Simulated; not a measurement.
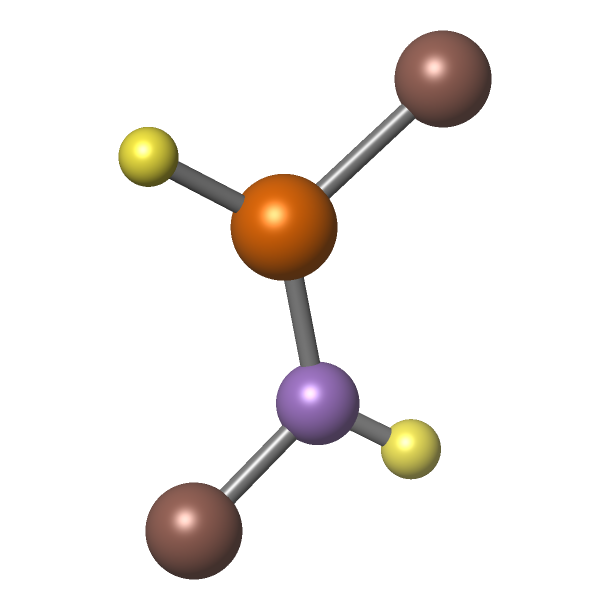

A ball-and-stick model of a molecule. Colours: chlorine brown, carbon purple, aluminium orange, hydrogen yellow.

Charge −1, singlet. Computed geometry: PBE0-D4/def2-TZVPD optimisation. No frequency run is at hand to confirm it as a minimum.

Question: Give the formula.

Answer: CH₂AlCl₂⁻, 6 atoms: 1 carbon, 2 hydrogen, 1 aluminium and 2 chlorine.

Question: Name functional groups in it.

Answer: Among them: C–Cl bond.

Question: How many bonds of each kind are drawn?

Answer: 1 C–Cl, 1 C–Al, 1 Al–Cl, 1 C–H, 1 Al–H.

Question: How many atoms are distinct by symmetry?

Answer: 6: 1 Cl, 1 C, 1 Al, 1 Cl, 1 H, 1 H.

Cost: the PBE0-D4/def2-TZVPD relaxation behind this (6 atoms in its input) needed 65 s (wall time) on 2 threads of Arm Neoverse V1. The host was shared, and the program was a development build.
